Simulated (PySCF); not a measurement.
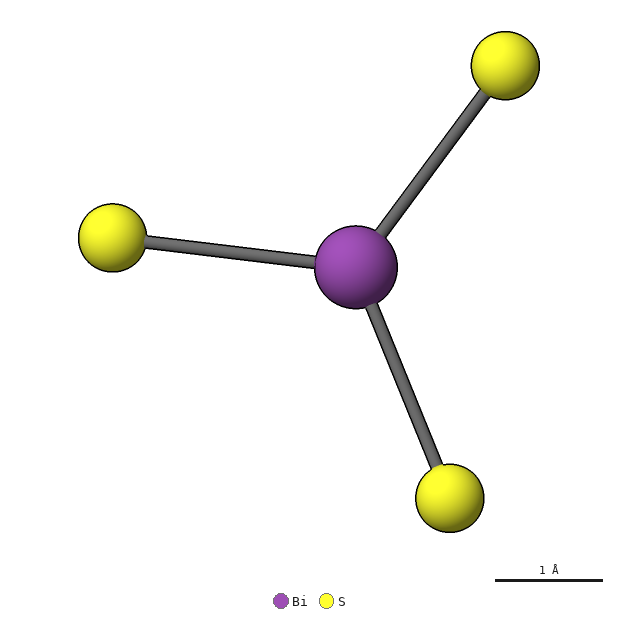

Rendered structure (ball-and-stick style). Every bond is drawn as one stick, whatever its order.

The species has charge −1 and is a spin singlet.

What is the molecular formula?

BiS3(-), 4 atoms: 1 bismuth and 3 sulfur.

How many sets of symmetry-equivalent atoms are there?

2: 1 Bi, 3 S.

Which point group does it belong to?

D3h.

Count the bonded pairs by element.

3 Bi–S. Sticks follow a distance rule.

The parts below concern this one geometry. Atoms keep their numbers from picture to picture. The computed structure is the end point of a PBE0/def2-SVPD with core potentials optimisation.

### Electronic properties

Properties computed with RKS-based PBE0, Bi def2-SVPD with ECP60, S def2-SVPD; scalar-relativistic core potentials; density fitting (PySCF 2.14.0).

What does the calculation give?

- HOMO energy (Kohn–Sham orbital): −2.81 eV
- mean static polarisability: 144.8 bohr³
- ideal-gas entropy at 298 K (rigid rotor, harmonic): 341.0 J/(mol K)
- harmonic zero-point energy: 8.8 kJ/mol

### Charges

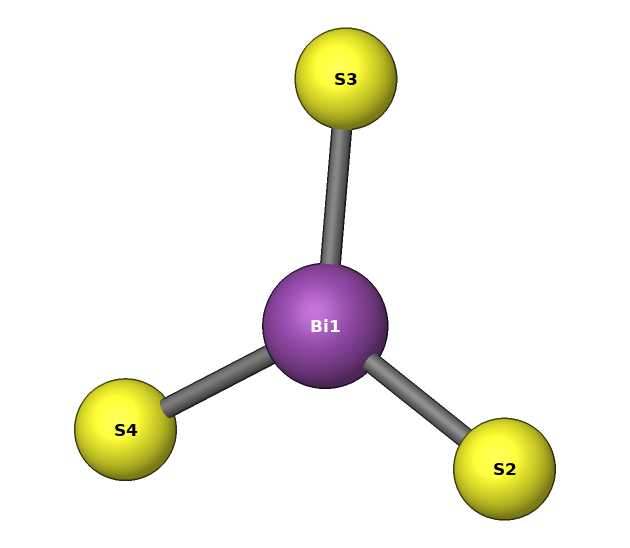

The questions are on atomic polar tensor charges. Properties computed with RKS-based PBE0, Bi def2-SVPD with ECP60, S def2-SVPD; scalar-relativistic core potentials; density fitting (PySCF 2.14.0).

Give the atomic polar tensor charges atom by atom.

| atom | value (e) |
| --- | --- |
| Bi1 | 1.22 |
| S2 | −0.74 |
| S3 | −0.74 |
| S4 | −0.74 |

### Thermal motion

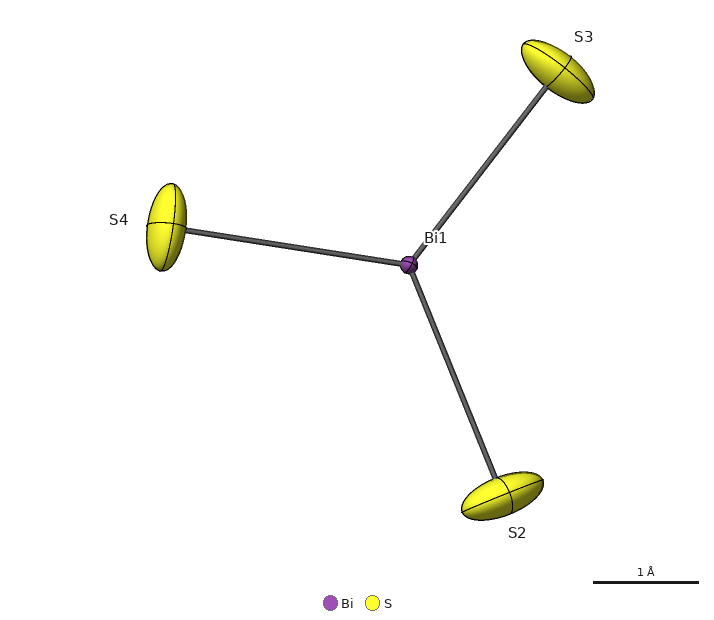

Displacement ellipsoids at the 50 % level, enlarged 2 times, from the internal vibrations of the free molecule (harmonic, no overall translation or rotation; no half-axis is drawn under 0.075 Å). Vibrations computed with RKS-based PBE0, Bi def2-SVPD with ECP60, S def2-SVPD; scalar-relativistic core potentials; density fitting (PySCF 2.14.0). Temperature: 600 K.

List U_eq and the three principal root-mean-square amplitudes for each kind of atom.

```
      atom  U_eq (Å²)   rms amplitudes (Å)
       Bi1     0.0013  0.027, 0.027, 0.050
S2, S3, S4     0.0112  0.059, 0.108, 0.136
```

The PySCF run behind this (4 atoms in its input) took 16 s on 4 threads (processor not recorded).
